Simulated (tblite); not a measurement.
SiHCl3: geometry relaxation

System: SiHCl3, SMILES Cl[SiH](Cl)Cl.
Method: GFN2-xTB geometry optimisation, gas phase (tblite 0.8.0).

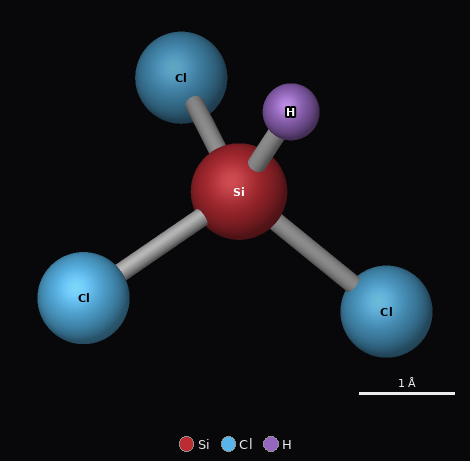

*The starting structure (ball-and-stick view, seen at a tilt).*

Bond lengths as drawn: Cl–Si 2.08 to 2.11 Å and H–Si 1.46 Å.

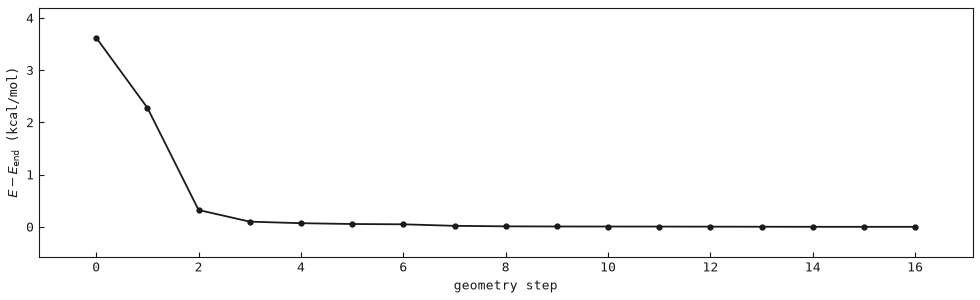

*Progress of the relaxation, step by step (steps are counted from 0).*

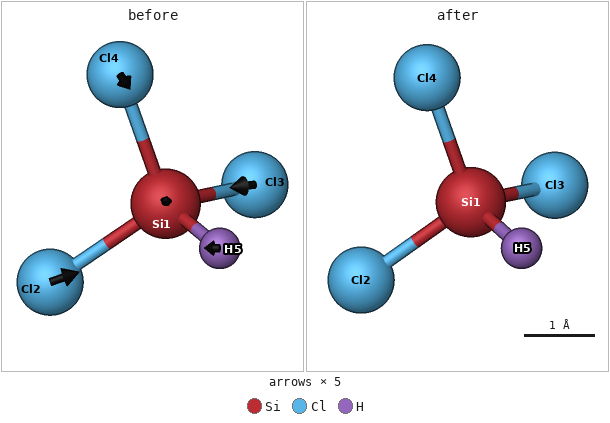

*Before (left) and after (right) the relaxation, at one scale (ball-and-stick view, seen at a tilt). The black arrows give the displacements, magnified 5 times.*

The atom that moves furthest after the best rigid fit is Cl2 (0.092 Å). By element the largest moves are Cl 0.092 Å, H 0.048 Å, Si 0.028 Å. Distances before and after: Si1–Cl3 2.108 → 2.010 Å, Si1–Cl2 2.086 → 2.010 Å, Si1–Cl4 2.079 → 2.010 Å, Si1–H5 1.464 → 1.451 Å. Among the angles that change: Cl2–Si1–H5 112.2° → 109.4°, Cl3–Si1–H5 107.3° → 109.3°. Over 16 geometry steps the energy falls by 3.62 kcal/mol. Largest force component: 1.1 eV/Å at the start, 0.003 eV/Å at the end. (Atoms are counted from 1 in the order of the input.)

The input and output of the run follow.

### Input
```
{"job": {"kind": "relax", "xc": "GFN2-xTB", "basis": "xTB"}, "charge": 0, "multiplicity": 1}
Si    -0.008583    -0.014993     0.130436
Cl    -1.425911    -1.390788    -0.540104
Cl     1.896673    -0.473061    -0.646472
Cl    -0.564248     1.875762    -0.532620
H      0.107821    -0.008077     1.590160
```

The first line tells a small driver script what to run in tblite; the rest is the geometry in Å.

Command:
```bash
OMP_NUM_THREADS=1 python <driver script> task.json out
```

### What the program printed
```
step      E/eV     max force
  0    -435.78475    1.235
  1    -435.84297    1.009
  2    -435.92781    0.648
  3    -435.93747    0.181
  4    -435.93875    0.096
  5    -435.93942    0.079
  6    -435.93968    0.090
  7    -435.94094    0.098
  8    -435.94136    0.052
  9    -435.94149    0.024
 10    -435.94152    0.021
 11    -435.94156    0.025
 12    -435.94163    0.033
 13    -435.94170    0.036
 14    -435.94175    0.024
 15    -435.94177    0.009
 16    -435.94177    0.003
```

### Trajectory as extended XYZ (Å, eV, eV/Å), 17 frames, from step=0 to step=16
```
5
Properties=species:S:1:pos:R:3:forces:R:3 step=0 energy=-435.78475
Si   -0.0086   -0.0150    0.1304    0.1610   0.0140  -0.7110
Cl   -1.4259   -1.3908   -0.5401    0.8040   0.7240   0.3660
Cl    1.8967   -0.4731   -0.6465   -1.1450   0.2340   0.4010
Cl   -0.5642    1.8758   -0.5326    0.2710  -0.9280   0.3020
H     0.1078   -0.0081    1.5902   -0.0920  -0.0450  -0.3570
5
Properties=species:S:1:pos:R:3:forces:R:3 step=1 energy=-435.84297
Si   -0.0063   -0.0148    0.1203    0.1530   0.0090  -0.4220
Cl   -1.4144   -1.3804   -0.5349    0.6650   0.5860   0.2920
Cl    1.8803   -0.4697   -0.6407   -0.9420   0.1860   0.3110
Cl   -0.5604    1.8625   -0.5283    0.2180  -0.7370   0.2300
H     0.1065   -0.0087    1.5851   -0.0940  -0.0440  -0.4110
5
Properties=species:S:1:pos:R:3:forces:R:3 step=2 energy=-435.92781
Si    0.0050   -0.0141    0.0884   -0.0650   0.0440   0.6430
Cl   -1.3652   -1.3370   -0.5132   -0.1010  -0.1660  -0.0590
Cl    1.8105   -0.4559   -0.6176    0.3110  -0.1140  -0.1890
Cl   -0.5442    1.8078   -0.5112   -0.0680   0.2690  -0.1040
H     0.0996   -0.0119    1.5550   -0.0780  -0.0330  -0.2910
5
Properties=species:S:1:pos:R:3:forces:R:3 step=3 energy=-435.93747
Si    0.0022   -0.0138    0.1008    0.0210   0.0270   0.1650
Cl   -1.3752   -1.3467   -0.5177    0.1100   0.0410   0.0380
Cl    1.8266   -0.4596   -0.6238   -0.0770  -0.0180  -0.0320
Cl   -0.5479    1.8206   -0.5154    0.0160  -0.0170  -0.0070
H     0.1000   -0.0117    1.5575   -0.0690  -0.0330  -0.1640
5
Properties=species:S:1:pos:R:3:forces:R:3 step=4 energy=-435.93875
Si    0.0027   -0.0133    0.1028    0.0110   0.0320   0.0900
Cl   -1.3723   -1.3450   -0.5166    0.0780   0.0130   0.0270
Cl    1.8238   -0.4596   -0.6238   -0.0370  -0.0260  -0.0430
Cl   -0.5472    1.8190   -0.5151    0.0080   0.0110  -0.0130
H     0.0988   -0.0123    1.5541   -0.0600  -0.0310  -0.0610
5
Properties=species:S:1:pos:R:3:forces:R:3 step=5 energy=-435.93942
Si    0.0033   -0.0123    0.1057    0.0070   0.0360  -0.0140
Cl   -1.3686   -1.3436   -0.5152    0.0470  -0.0140   0.0170
Cl    1.8211   -0.4602   -0.6247   -0.0100  -0.0280  -0.0460
Cl   -0.5466    1.8182   -0.5151    0.0030   0.0320  -0.0140
H     0.0966   -0.0134    1.5508   -0.0480  -0.0260   0.0580
5
Properties=species:S:1:pos:R:3:forces:R:3 step=6 energy=-435.93968
Si    0.0035   -0.0114    0.1064    0.0090   0.0340  -0.0320
Cl   -1.3669   -1.3434   -0.5146    0.0370  -0.0200   0.0130
Cl    1.8203   -0.4608   -0.6258   -0.0070  -0.0260  -0.0430
Cl   -0.5464    1.8185   -0.5154    0.0030   0.0340  -0.0130
H     0.0952   -0.0141    1.5507   -0.0430  -0.0230   0.0750
5
Properties=species:S:1:pos:R:3:forces:R:3 step=7 energy=-435.94094
Si    0.0055   -0.0051    0.1098    0.0220   0.0160  -0.0700
Cl   -1.3560   -1.3439   -0.5107   -0.0100  -0.0420  -0.0030
Cl    1.8157   -0.4654   -0.6335   -0.0020  -0.0050  -0.0210
Cl   -0.5452    1.8223   -0.5176    0.0080   0.0310  -0.0020
H     0.0857   -0.0190    1.5534   -0.0190   0.0000   0.0960
5
Properties=species:S:1:pos:R:3:forces:R:3 step=8 energy=-435.94136
Si    0.0067   -0.0019    0.1105    0.0200   0.0000  -0.0420
Cl   -1.3513   -1.3453   -0.5091   -0.0180  -0.0360  -0.0060
Cl    1.8141   -0.4678   -0.6378   -0.0060   0.0070  -0.0080
Cl   -0.5446    1.8251   -0.5188    0.0140   0.0180   0.0060
H     0.0809   -0.0213    1.5566   -0.0090   0.0110   0.0500
5
Properties=species:S:1:pos:R:3:forces:R:3 step=9 energy=-435.94149
Si    0.0074   -0.0008    0.1102    0.0080  -0.0080  -0.0080
Cl   -1.3504   -1.3465   -0.5088   -0.0090  -0.0230  -0.0020
Cl    1.8138   -0.4685   -0.6394   -0.0090   0.0110  -0.0040
Cl   -0.5442    1.8266   -0.5192    0.0170   0.0060   0.0100
H     0.0792   -0.0218    1.5586   -0.0080   0.0140   0.0040
5
Properties=species:S:1:pos:R:3:forces:R:3 step=10 energy=-435.94152
Si    0.0076   -0.0010    0.1099   -0.0010  -0.0100   0.0040
Cl   -1.3507   -1.3472   -0.5089   -0.0010  -0.0150   0.0010
Cl    1.8138   -0.4684   -0.6396   -0.0070   0.0100  -0.0050
Cl   -0.5439    1.8269   -0.5190    0.0180   0.0010   0.0110
H     0.0790   -0.0215    1.5591   -0.0080   0.0140  -0.0100
5
Properties=species:S:1:pos:R:3:forces:R:3 step=11 energy=-435.94156
Si    0.0078   -0.0014    0.1096   -0.0130  -0.0100   0.0120
Cl   -1.3511   -1.3483   -0.5090    0.0070  -0.0060   0.0040
Cl    1.8136   -0.4679   -0.6399   -0.0020   0.0070  -0.0070
Cl   -0.5431    1.8273   -0.5186    0.0170  -0.0030   0.0100
H     0.0786   -0.0209    1.5593   -0.0090   0.0120  -0.0200
5
Properties=species:S:1:pos:R:3:forces:R:3 step=12 energy=-435.94163
Si    0.0078   -0.0020    0.1093   -0.0270  -0.0090   0.0160
Cl   -1.3512   -1.3500   -0.5089    0.0150   0.0050   0.0080
Cl    1.8130   -0.4672   -0.6407    0.0060   0.0030  -0.0090
Cl   -0.5414    1.8278   -0.5177    0.0140  -0.0070   0.0090
H     0.0776   -0.0197    1.5593   -0.0080   0.0080  -0.0240
5
Properties=species:S:1:pos:R:3:forces:R:3 step=13 energy=-435.94170
Si    0.0075   -0.0027    0.1093   -0.0330  -0.0050   0.0120
Cl   -1.3506   -1.3524   -0.5084    0.0180   0.0110   0.0090
Cl    1.8120   -0.4663   -0.6422    0.0120  -0.0020  -0.0090
Cl   -0.5388    1.8285   -0.5163    0.0080  -0.0080   0.0060
H     0.0756   -0.0182    1.5591   -0.0050   0.0030  -0.0180
5
Properties=species:S:1:pos:R:3:forces:R:3 step=14 energy=-435.94175
Si    0.0069   -0.0033    0.1095   -0.0240  -0.0020   0.0020
Cl   -1.3495   -1.3541   -0.5078    0.0110   0.0100   0.0060
Cl    1.8111   -0.4657   -0.6438    0.0120  -0.0030  -0.0050
Cl   -0.5365    1.8289   -0.5152    0.0020  -0.0050   0.0030
H     0.0737   -0.0170    1.5587   -0.0020   0.0000  -0.0060
5
Properties=species:S:1:pos:R:3:forces:R:3 step=15 energy=-435.94177
Si    0.0063   -0.0034    0.1096   -0.0080   0.0000  -0.0030
Cl   -1.3488   -1.3544   -0.5074    0.0030   0.0030   0.0020
Cl    1.8110   -0.4657   -0.6445    0.0060  -0.0020  -0.0020
Cl   -0.5357    1.8290   -0.5148    0.0000  -0.0010   0.0010
H     0.0729   -0.0168    1.5585    0.0000  -0.0010   0.0010
5
Properties=species:S:1:pos:R:3:forces:R:3 step=16 energy=-435.94177
Si    0.0061   -0.0033    0.1096   -0.0010   0.0000  -0.0030
Cl   -1.3486   -1.3542   -0.5074    0.0000   0.0000   0.0010
Cl    1.8111   -0.4658   -0.6445    0.0020  -0.0010   0.0000
Cl   -0.5358    1.8290   -0.5148   -0.0010   0.0000   0.0010
H     0.0729   -0.0168    1.5585    0.0000   0.0000   0.0010
```

### Results in brief

- outcome: converged
- total energy: −435.9418 eV
- hardware: 1 CPU thread, shared host
- peak memory: 0.18 GiB

Run time: the GFN2-xTB geometry optimisation behind this (5 atoms in its input) took 0.24 s of wall time on one thread of Arm Neoverse V1. The machine was shared with other jobs, which can slow a run.
